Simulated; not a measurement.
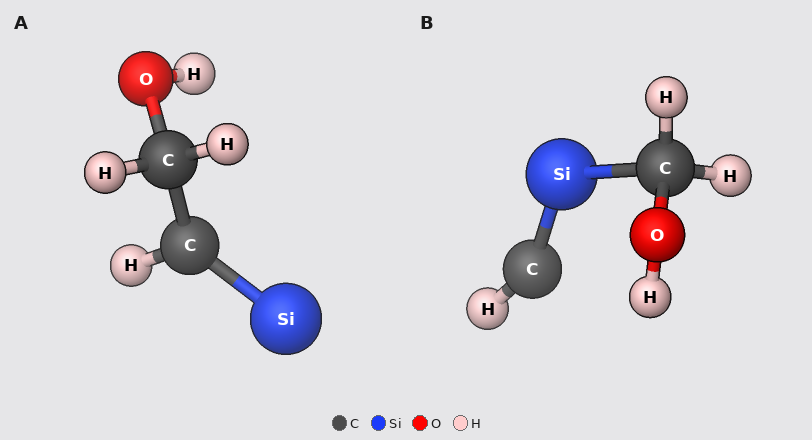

2 stationary structures of one formula. Geometries: PBE0-D4/def2-TZVP. Electronic energies: r2SCAN-D4/def2-TZVPP, without zero-point energy. No frequency run is at hand to confirm each as a minimum. Each is one conformer, not always the lowest.

**Which structure is the most stable?**

A is lowest (C1); B lies 138.8 kJ/mol above it (C1).

Give E(B) − E(A) in kJ/mol at these levels too: PBE0-D4/def2-TZVPP; B3LYP-D4/def2-TZVPP; PBE-D4/def2-TZVPP; RHF-CCSD(T) (frozen core)/def2-TZVPP; r2SCAN-D4/def2-TZVPP; PBE0-D4/def2-TZVP; ωB97M-V/def2-TZVPP.

| level | E(B) − E(A) (kJ/mol) |
| --- | --- |
| PBE0-D4/def2-TZVPP | +161.2 |
| B3LYP-D4/def2-TZVPP | +156.6 |
| PBE-D4/def2-TZVPP | +136.6 |
| RHF-CCSD(T) (frozen core)/def2-TZVPP | +141.6 |
| r2SCAN-D4/def2-TZVPP | +138.8 |
| PBE0-D4/def2-TZVP | +161.5 |
| ωB97M-V/def2-TZVPP | +175.8 |

Run times: 14 timed runs behind this (inputs of 8 atoms) needed 1.3 to 52 s of wall time each (median 2.4 s), on 2 threads of Intel Xeon Platinum 8488C. The hosts were shared, and the program was a development build.
